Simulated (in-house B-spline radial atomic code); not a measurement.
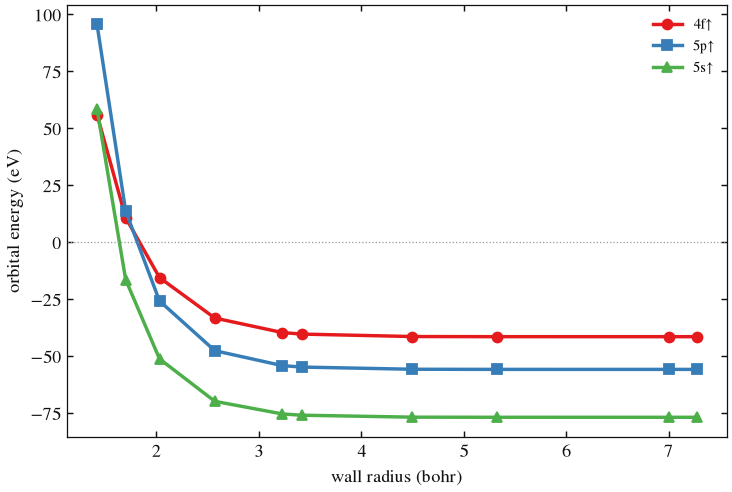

Lu³⁺ (Z = 71, 68 electrons) in the configuration [Xe] 4f14. It is put inside a hard spherical wall of varying radius. Level of theory: non-relativistic PBE, spin-polarised, spherical fractional occupations, point nucleus, hard spherical wall, basis-set limit. Computed with an in-house B-spline radial code. The plot shows the outer orbital energies (spin up).

How do the levels move, and do any cross?

The levels rise as the wall closes in: 4f↑ goes from −41.4 eV at 7.28 bohr to 56.1 eV at 1.42 bohr and passes zero between 2.03 and 1.7 bohr. On compression 4f↑ drops below 5p↑ between 2.03 and 1.7 bohr and 4f↑ drops below 5s↑ between 1.7 and 1.42 bohr; in each crossing pair the level of higher l rises less. The fastest to rise is 5p↑ (by 151.4 eV), the slowest 4f↑ (by 97.5 eV): the wall presses hardest on the most extended orbitals.

Time and hardware: 10 timed runs behind this took 0.14 to 0.24 s of wall time each (median 0.16 s), on one thread (processor not recorded).
